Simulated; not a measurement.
# Single-point calculation, with input and output: C₁₀H₂₃GeN

System: C₁₀H₂₃GeN (GeEt3(pyrrolidide)).
Method: RKS PBE1PBE/def2-mTZVP.

The geometry comes from this level: PBE-D4/def2-SVP.

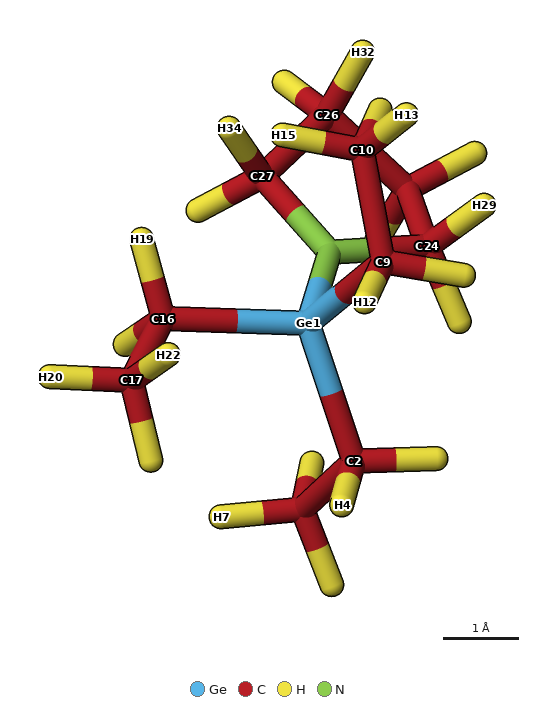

Figure 1. The structure (stick view, seen at an oblique angle; atoms are numbered from 1 in the order of the input). Sticks mark near contacts.

**The input**
```yaml
crystal:
  periodic: [false, false, false]
  atoms:
    - {symbol: Ge, position_ang: [0.467223, 0.568030, 0.371572]}
    - {symbol: C, position_ang: [0.499064, 0.493937, 2.349024]}
    - {symbol: C, position_ang: [-0.906372, 0.441500, 2.954937]}
    - {symbol: H, position_ang: [1.068482, 1.372918, 2.720601]}
    - {symbol: H, position_ang: [1.092807, -0.398427, 2.642455]}
    - {symbol: H, position_ang: [-0.885786, 0.333965, 4.060084]}
    - {symbol: H, position_ang: [-1.483727, 1.362083, 2.726711]}
    - {symbol: H, position_ang: [-1.487327, -0.409615, 2.542635]}
    - {symbol: C, position_ang: [2.309697, 0.519850, -0.367815]}
    - {symbol: C, position_ang: [2.322801, 0.340150, -1.889142]}
    - {symbol: H, position_ang: [2.849689, -0.312846, 0.132507]}
    - {symbol: H, position_ang: [2.836169, 1.451501, -0.066260]}
    - {symbol: H, position_ang: [3.353125, 0.273701, -2.298682]}
    - {symbol: H, position_ang: [1.787023, -0.585387, -2.187919]}
    - {symbol: H, position_ang: [1.821147, 1.184731, -2.407383]}
    - {symbol: C, position_ang: [-0.511757, 2.158577, -0.276548]}
    - {symbol: C, position_ang: [0.094745, 3.479095, 0.209971]}
    - {symbol: H, position_ang: [-1.567170, 2.058317, 0.054824]}
    - {symbol: H, position_ang: [-0.534070, 2.120077, -1.386495]}
    - {symbol: H, position_ang: [-0.466714, 4.360423, -0.165774]}
    - {symbol: H, position_ang: [0.100143, 3.546356, 1.318350]}
    - {symbol: H, position_ang: [1.146634, 3.598046, -0.125545]}
    - {symbol: N, position_ang: [-0.489363, -0.912874, -0.215316]}
    - {symbol: C, position_ang: [-0.131259, -2.275983, 0.166592]}
    - {symbol: C, position_ang: [-1.253797, -3.129013, -0.440430]}
    - {symbol: C, position_ang: [-1.540346, -2.388046, -1.753517]}
    - {symbol: C, position_ang: [-1.414387, -0.905579, -1.352558]}
    - {symbol: H, position_ang: [-0.068454, -2.391675, 1.272684]}
    - {symbol: H, position_ang: [0.860794, -2.607542, -0.242631]}
    - {symbol: H, position_ang: [-2.147203, -3.099953, 0.219433]}
    - {symbol: H, position_ang: [-0.967983, -4.190582, -0.582148]}
    - {symbol: H, position_ang: [-0.762137, -2.645234, -2.503989]}
    - {symbol: H, position_ang: [-2.525881, -2.631877, -2.198134]}
    - {symbol: H, position_ang: [-1.051686, -0.290959, -2.210120]}
    - {symbol: H, position_ang: [-2.414145, -0.487664, -1.071980]}
basis:
  gaussian: {orbitals: def2-mTZVP}
hamiltonian: {xc: {name: PBE1PBE}}
scf: {lower_state_search: full}
```

Run as:
```bash
dft run in.yaml --threads 4 --pin off --events-out ev --progress --plain --max-ram 6963MiB
```

**The program's output**
```
Error: YAML parse error: error: line 41 column 19: hamiltonian.xc: no functional is named "PBE1PBE"; the names, which are not case-sensitive, are SVWN5, SPW92, PBE, PBE0, PBEsol, revPBE, revPBE0, RPBE, rPW86-PBE, HSE06, wPBEh, LC-wPBE, HISS, HF, BLYP, B3LYP, B3LYP5, BHLYP, CAM-B3LYP, r2SCAN, r2SCANh, r2SCAN0, r2SCAN50, B97, wB97, wB97X, wB97X-V, B97M-V, wB97M-V, B2PLYP, B2GP-PLYP, PBE0-DH, PBE-QIDH
  --> <input>:41:19
   |
39 | basis:
40 |   gaussian: {orbitals: def2-mTZVP}
41 | hamiltonian: {xc: {name: PBE1PBE}}
   |                   ^ hamiltonian.xc: no functional is named "PBE1PBE"; the names, which are not case-sensitive, are SVWN5, SPW92, PBE, PBE0, PBEsol, revPBE, revPBE0, RPBE, rPW86-PBE, HSE06, wPBEh, LC-wPBE, HISS, HF, BLYP, B3LYP, B3LYP5, BHLYP, CAM-B3LYP, r2SCAN, r2SCANh, r2SCAN0, r2SCAN50, B97, wB97, wB97X, wB97X-V, B97M-V, wB97M-V, B2PLYP, B2GP-PLYP, PBE0-DH, PBE-QIDH
42 | scf: {lower_state_search: full}
   |
```

**What the run reported**

| quantity | value |
| --- | --- |
| outcome | refused by the program |
| hardware | 4 threads of Intel Xeon @ 2.90GHz, 31 GiB of memory available, shared host |

**What went wrong**

This input holds a deliberate fault: method. The program refused the input: “YAML parse error: error: line 41 column 19: hamiltonian.xc: no functional is named "PBE1PBE" …”

Cost: the run behind this (35 atoms in its input) lasted 0.05 s of wall time on 4 threads of Intel Xeon Platinum 8375C. The machine was shared, and the program was a development build.
